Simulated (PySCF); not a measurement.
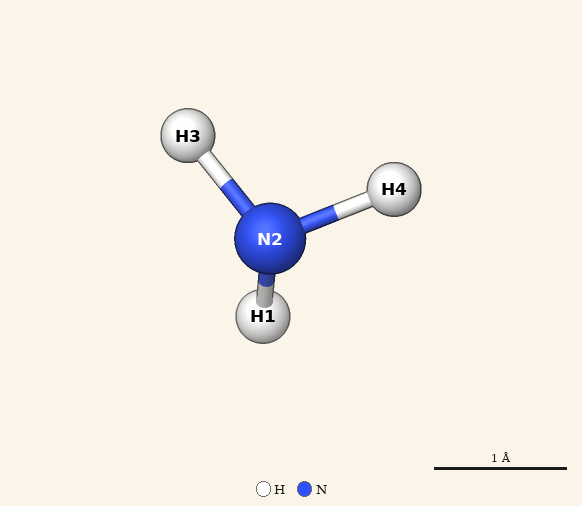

The atoms are numbered. Computed geometry: PBE0-D4/def2-TZVP optimisation. No frequency run is at hand to confirm it as a minimum.

List the bonds and their lengths.

```json
{"bond": "H1–N2", "length (Å)": "1.013"}
{"bond": "N2–H3", "length (Å)": "1.013"}
{"bond": "N2–H4", "length (Å)": "1.013"}
```

A run of the PBE0-D4/def2-TZVP relaxation behind this (4 atoms in its input) took 2.7 s (wall time) on 4 threads of Arm Neoverse V1. The host was shared, so the time is rough.
